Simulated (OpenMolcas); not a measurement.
**Excited-state calculation of C₃H₉S₃Ti (part 1 of 4)**

- system: C₃H₉S₃Ti (Ti(SMe)3), multiplicity 2
- method: MC-PDFT (tBLYP)/ANO-RCC-VDZ, DKH2 (OpenMolcas 26.06)

The geometry comes from this level: GFN2-xTB.

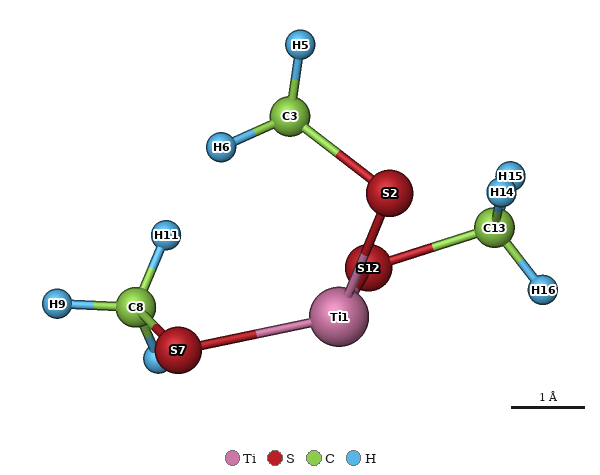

**Figure 1.** The structure (ball-and-stick view, seen at a tilt; atoms are numbered from 1 in the order of the input). Sticks mark near contacts.

**Input file**
```
* C3H9S3Ti MC-PDFT
&GATEWAY
Coord
struct.xyz
Basis
ANO-RCC-VDZ
Group
NoSym
RICD
&SEWARD
&RASSCF
FileOrb
$CurrDir/step2.RasOrb
Spin
2
Nactel
1 0 0
Inactive
48
Ras2
5
CIRoot
5 5 1
OrbListing
Nothing
OrbAppear
Compact
&MCPDFT
KSDFT
T:BLYP
```

**File struct.xyz**
```
16

Ti     0.245690     0.801550     1.202100
S      2.285380    -0.159250     0.707620
C      1.832660    -0.199100    -1.076790
H      0.866780    -0.714940    -1.191370
H      2.613560    -0.747640    -1.597690
H      1.784920     0.831500    -1.447760
S      0.005930     2.720600    -0.060550
C     -1.380610     2.041320    -1.057180
H     -1.555980     2.729890    -1.879880
H     -2.274500     1.970910    -0.433300
H     -1.103110     1.052750    -1.444610
S     -1.377720    -0.797400     0.820300
C     -0.591870    -2.179920     1.739240
H      0.490670    -2.149220     1.581600
H     -1.002740    -3.104920     1.340350
H     -0.839060    -2.096120     2.797950
```

Run on 1 thread of Arm Neoverse V2, 24 GiB of memory available, shared host.

Run as:
```bash
export MOLCAS_MEM=1860
pymolcas step6.input > step6.log
```

**Log**
```
--- Start Module: gateway ---

                                              &GATEWAY

                       available to each process: 1.9 GB of memory, 1 thread

++    Symmetry information:
      ---------------------

                    Character Table for C1

                             E
                    a        1  x, y, xy, Rz, z, xz, Ry, yz, Rx, I
--

++    Basis set information:
      ----------------------

      Basis set label: TI.ANO-RCC...5S4P2D.

      Electronic valence basis set:
      ------------------
      Associated Effective Charge  22.000000 au
      Associated Actual Charge     22.000000 au
      Nuclear Model: Point charge

      Shell  nPrim  nBasis  Cartesian Spherical Contaminant
         s      21       5        X
         p      15       4        X
         d      10       2                 X

      Basis set label: S.ANO-RCC...4S3P.

      Electronic valence basis set:
      ------------------
      Associated Effective Charge  16.000000 au
      Associated Actual Charge     16.000000 au
      Nuclear Model: Point charge

      Shell  nPrim  nBasis  Cartesian Spherical Contaminant
         s      17       4        X
         p      12       3        X

      Basis set label: C.ANO-RCC...3S2P.

      Electronic valence basis set:
      ------------------
      Associated Effective Charge   6.000000 au
      Associated Actual Charge      6.000000 au
      Nuclear Model: Point charge

      Shell  nPrim  nBasis  Cartesian Spherical Contaminant
         s      14       3        X
         p       9       2        X

      Basis set label: H.ANO-RCC...2S.

      Electronic valence basis set:
      ------------------
      Associated Effective Charge   1.000000 au
      Associated Actual Charge      1.000000 au
      Nuclear Model: Point charge

      Shell  nPrim  nBasis  Cartesian Spherical Contaminant
         s       8       2        X

      Basis set label: S.ANO-RCC...4S3P.

      Electronic valence basis set:
      ------------------
      Associated Effective Charge  16.000000 au
      Associated Actual Charge     16.000000 au
      Nuclear Model: Point charge

      Shell  nPrim  nBasis  Cartesian Spherical Contaminant
         s      17       4        X
         p      12       3        X

      Basis set label: C.ANO-RCC...3S2P.

      Electronic valence basis set:
      ------------------
      Associated Effective Charge   6.000000 au
      Associated Actual Charge      6.000000 au
      Nuclear Model: Point charge

      Shell  nPrim  nBasis  Cartesian Spherical Contaminant
         s      14       3        X
         p       9       2        X

      Basis set label: H.ANO-RCC...2S.

      Electronic valence basis set:
      ------------------
      Associated Effective Charge   1.000000 au
      Associated Actual Charge      1.000000 au
      Nuclear Model: Point charge

      Shell  nPrim  nBasis  Cartesian Spherical Contaminant
         s       8       2        X

      Basis set label: S.ANO-RCC...4S3P.

      Electronic valence basis set:
      ------------------
      Associated Effective Charge  16.000000 au
      Associated Actual Charge     16.000000 au
      Nuclear Model: Point charge

      Shell  nPrim  nBasis  Cartesian Spherical Contaminant
         s      17       4        X
         p      12       3        X

      Basis set label: C.ANO-RCC...3S2P.

      Electronic valence basis set:
      ------------------
      Associated Effective Charge   6.000000 au
      Associated Actual Charge      6.000000 au
      Nuclear Model: Point charge

      Shell  nPrim  nBasis  Cartesian Spherical Contaminant
         s      14       3        X
         p       9       2        X

      Basis set label: H.ANO-RCC...2S.

      Electronic valence basis set:
      ------------------
      Associated Effective Charge   1.000000 au
      Associated Actual Charge      1.000000 au
      Nuclear Model: Point charge

      Shell  nPrim  nBasis  Cartesian Spherical Contaminant
         s       8       2        X
--

++    Molecular structure info:
      -------------------------

                    ************************************************
                    **** Cartesian Coordinates / bohr, angstrom ****
                    ************************************************

     Center  Label                x              y              z                     x              y              z
        1      TI1              0.464287       1.514710       2.271640              0.245690       0.801550       1.202100
        2      S2               4.318742      -0.300939       1.337208              2.285380      -0.159250       0.707620
        3      C3               3.463225      -0.376244      -2.034838              1.832660      -0.199100      -1.076790
        4      H4               1.637977      -1.351041      -2.251363              0.866780      -0.714940      -1.191370
        5      H5               4.938913      -1.412835      -3.019197              2.613560      -0.747640      -1.597690
        6      H6               3.373010       1.571307      -2.735870              1.784920       0.831500      -1.447760
        7      S7               0.011206       5.141189      -0.114423              0.005930       2.720600      -0.060550
        8      C8              -2.608975       3.857536      -1.997781             -1.380610       2.041320      -1.057180
        9      H9              -2.940376       5.158744      -3.552458             -1.555980       2.729890      -1.879880
       10      H10             -4.298182       3.724480      -0.818818             -2.274500       1.970910      -0.433300
       11      H11             -2.084576       1.989409      -2.729917             -1.103110       1.052750      -1.444610
       12      S12             -2.603513      -1.506868       1.550142             -1.377720      -0.797400       0.820300
       13      C13             -1.118472      -4.119452       3.286687             -0.591870      -2.179920       1.739240
       14      H14              0.927232      -4.061437       2.988791              0.490670      -2.149220       1.581600
       15      H15             -1.894904      -5.867448       2.532894             -1.002740      -3.104920       1.340350
       16      H16             -1.585594      -3.961093       5.287359             -0.839060      -2.096120       2.797950

                    *************************************************
                    **** InterNuclear Distances / bohr, angstrom ****
                    *************************************************

     Atom centers         bohr        angstrom
    9 H9        8 C8      2.054262        1.087069
    5 H5        3 C3      2.054540        1.087216
   15 H15      13 C13     2.055856        1.087912
   16 H16      13 C13     2.060575        1.090409
   10 H10       8 C8      2.064238        1.092348
   14 H14      13 C13     2.068094        1.094388
    6 H6        3 C3      2.071845        1.096373
   11 H11       8 C8      2.073865        1.097442
    4 H4        3 C3      2.080539        1.100974
   16 H16      15 H15     3.364066        1.780187
   10 H10       9 H9      3.372468        1.784633
   15 H15      14 H14     3.381415        1.789368
    6 H6        5 H5      3.381927        1.789639
   11 H11       9 H9      3.384325        1.790908
    5 H5        4 H4      3.389626        1.793713
   11 H11      10 H10     3.400415        1.799422
   16 H16      14 H14     3.407019        1.802917
    6 H6        4 H4      3.432959        1.816643
   13 C13      12 S12     3.470811        1.836674
    8 C8        7 S7      3.472773        1.837712
    3 C3        2 S2      3.479695        1.841375
    2 S2        1 TI1     4.361946        2.308242
    7 S7        1 TI1     4.364622        2.309659
   12 S12       1 TI1     4.365992        2.310384
   15 H15      12 S12     4.525770        2.394934
    9 H9        7 S7      4.531251        2.397835
    5 H5        2 S2      4.538632        2.401741
    6 H6        2 S2      4.581449        2.424399
   16 H16      12 S12     4.585430        2.426505
   14 H14      12 S12     4.589303        2.428554
   10 H10       7 S7      4.590650        2.429267
   11 H11       7 S7      4.600742        2.434608
    4 H4        2 S2      4.600767        2.434621
   11 H11       4 H4      5.024442        2.658820
   14 H14       2 S2      5.326483        2.818653
   11 H11       6 H6      5.473581        2.896494
    4 H4        1 TI1     5.481572        2.900723
   12 S12      11 H11     5.550870        2.937394
    7 S7        6 H6      5.560374        2.942423
    3 C3        1 TI1     5.578091        2.951798
   11 H11       1 TI1     5.633615        2.981180
   14 H14       1 TI1     5.641103        2.985143
--

            Nuclear Potential Energy            736.34587723 au

--- Stop Module: gateway /rc=_RC_ALL_IS_WELL_ ---
--- Module gateway spent 2 seconds ---

--- Start Module: seward ---

                                              &SEWARD

                       available to each process: 1.9 GB of memory, 1 thread

               SEWARD will generate:
                  Multipole Moment integrals up to order  2
                  Kinetic Energy integrals
                  Nuclear Attraction integrals (point charge)
                  One-Electron Hamiltonian integrals
                  Velocity integrals
                  Relativistic Douglas-Kroll-Hess integrals:
                    - Parametrization         : EXP
                    - DKH order of Hamiltonian: 2
                    - DKH order of Properties : 0
                         - multipole moment operators
                         - electric potential operators
                         - contact operators
                  Orbital angular momentum around (  0.3829   0.8855   0.9754 )
                  Velocity quadrupole around (  0.3829   0.8855   0.9754 )
                  Atomic mean-field integrals
                  RI decomposed two-electron repulsion integrals stored Cholesky style
                   - acCD auxiliary basis
                   - CD Threshold:   1.00E-04

                   Integrals are discarded if absolute value <: 1.00E-14
                   Integral cutoff threshold is set to       <: 1.00E-16

            Nuclear Potential Energy            736.34587723 au

      Basis set specifications :
      Symmetry species         a
      Basis functions          111

--- Stop Module: seward /rc=_RC_ALL_IS_WELL_ ---
--- Module seward spent 3 seconds ---

--- Start Module: rasscf ---

                                              &RASSCF

                       available to each process: 1.9 GB of memory, 1 thread

      Header of the ONEINT file:
      --------------------------

      OrdInt status: non-squared

      Cartesian coordinates in angstrom:
      -----------------------------------------------------
      No.  Label        X            Y            Z
      -----------------------------------------------------
       1   TI1        0.24569000   0.80155000   1.20210000
       2   S2         2.28538000  -0.15925000   0.70762000
       3   C3         1.83266000  -0.19910000  -1.07679000
       4   H4         0.86678000  -0.71494000  -1.19137000
       5   H5         2.61356000  -0.74764000  -1.59769000
       6   H6         1.78492000   0.83150000  -1.44776000
       7   S7         0.00593000   2.72060000  -0.06055000
       8   C8        -1.38061000   2.04132000  -1.05718000
       9   H9        -1.55598000   2.72989000  -1.87988000
      10   H10       -2.27450000   1.97091000  -0.43330000
      11   H11       -1.10311000   1.05275000  -1.44461000
      12   S12       -1.37772000  -0.79740000   0.82030000
      13   C13       -0.59187000  -2.17992000   1.73924000
      14   H14        0.49067000  -2.14922000   1.58160000
      15   H15       -1.00274000  -3.10492000   1.34035000
      16   H16       -0.83906000  -2.09612000   2.79795000
      -----------------------------------------------------
      Nuclear repulsion energy =  736.34587723

++    Wave function specifications:
      -----------------------------

      Number of closed shell electrons          96
      Number of electrons in active shells       1
      Max number of holes in RAS1 space          0
      Max nr of electrons in RAS3 space          0
      Number of inactive orbitals               48
      Number of active orbitals                  5
      Number of secondary orbitals              58
      Spin quantum number                      0.5
      State symmetry                             1
--

++    Orbital specifications:
      -----------------------

      Symmetry species                           1
                                                 a
      Frozen orbitals                            0
      Inactive orbitals                         48
      Active orbitals                            5
      RAS1 orbitals                              0
      RAS2 orbitals                              5
      RAS3 orbitals                              0
      Secondary orbitals                        58
      Deleted orbitals                           0
      Number of basis functions                111
--

++    CI expansion specifications:
      ----------------------------

      Number of CSFs                             5
      Number of determinants                     5
      Number of root(s) required                 5
      Root chosen for geometry opt.              5
      CI roots used                              1     2     3     4     5
      weights                                0.200 0.200 0.200 0.200 0.200
      highest root included in the CI            5
      max. size of the explicit Hamiltonian      5
--

++    Optimization specifications:
      ----------------------------

      RASSCF algorithm: LK RI/DF
      Maximum number of macro iterations       200
      Maximum number of SX iterations          100
      Threshold for RASSCF energy            1.000E-08
      Threshold for max MO rotation          1.000E-01
      Threshold for max BLB element          1.000E-04
      Level shift parameter                  5.000E-01
      Make Quasi-Newton update
--

      The MO-coefficients are taken from the file:
      step2.RasOrb
      Title: RASSCF average (pseudo-natural) orbitals

      Total molecular charge    0.00

      ************************************************************************************************************************
      *                                            Wave function control section                                             *
      ************************************************************************************************************************

                                         RASSCF iterations: Energy and convergence statistics
                                         ----------------------------------------------------

          iter iter root      energy       change     param      element    value   shift minimum  type update hh:mm:ss
 Nr of preliminary CI iterations:   1
      Total energies have been shifted. Add                -2000.00 au
        1   1    3    0  -167.45843924    0.00E+00  -2.07E-06   43  55 1 -3.04E-06   0.50   0.00    SX    NO    0:00:00
        2   1    3    0  -167.45843924   -2.78E-10  -1.24E-06   44  50 1 -2.08E-06   0.50   0.00    SX    NO    0:00:00
        3   1    3    0  -167.45843924    4.55E-13  -9.18E-07   44  50 1 -1.53E-06   0.50   0.00    SX    NO    0:00:00
        4   1    3    0  -167.45843924   -2.73E-11  -7.20E-07   44  50 1 -1.20E-06   0.50   0.00    SX    NO    0:00:00
      Convergence after  4 iterations
        5   1    3    0  -167.45843924   -8.19E-12  -7.20E-07   44  50 1 -9.23E-07   0.50   0.00    SX    NO    0:00:00

      ************************************************************************************************************************
                                                      Wave function printout:
                       occupation of active orbitals, and spin coupling of open shells (u,d: Spin up or down)
      ************************************************************************************************************************

      Note: transformation to natural orbitals
      has been made, which may change the order of the CSFs.

      printout of CI-coefficients larger than  0.05 for root  1
      energy=   -2167.484123
      conf/sym  11111     Coeff  Weight
             1  u0000   0.66153 0.43762
             4  000u0   0.74918 0.56127

      printout of CI-coefficients larger than  0.05 for root  2
      energy=   -2167.482576
      conf/sym  11111     Coeff  Weight
             1  u0000   0.74942 0.56164
             4  000u0  -0.66080 0.43666

      printout of CI-coefficients larger than  0.05 for root  3
      energy=   -2167.465115
      conf/sym  11111     Coeff  Weight
             2  0u000   0.13312 0.01772
             3  00u00   0.61022 0.37237
             5  0000u   0.78076 0.60959

      printout of CI-coefficients larger than  0.05 for root  4
      energy=   -2167.431416
      conf/sym  11111     Coeff  Weight
             2  0u000   0.98867 0.97747
             3  00u00  -0.12376 0.01532
             5  0000u  -0.07258 0.00527

      printout of CI-coefficients larger than  0.05 for root  5
      energy=   -2167.428967
      conf/sym  11111     Coeff  Weight
             2  0u000   0.05257 0.00276
             3  00u00   0.78244 0.61221
             5  0000u  -0.62007 0.38449

      Natural orbitals and occupation numbers for root  1
      sym 1:  -0.000000   0.000000  -0.000000   1.000000  -0.000000

      Natural orbitals and occupation numbers for root  2
      sym 1:   1.000000   0.000000   0.000000  -0.000000  -0.000000

      Natural orbitals and occupation numbers for root  3
      sym 1:   0.000000   0.000000  -0.000000  -0.000000   1.000000

      Natural orbitals and occupation numbers for root  4
      sym 1:  -0.000000   1.000000   0.000000   0.000000   0.000000
```

Time and hardware: the OpenMolcas run behind this (16 atoms in its input) needed 30 s of wall time on one thread of Arm Neoverse V2. The machine was shared with other jobs.
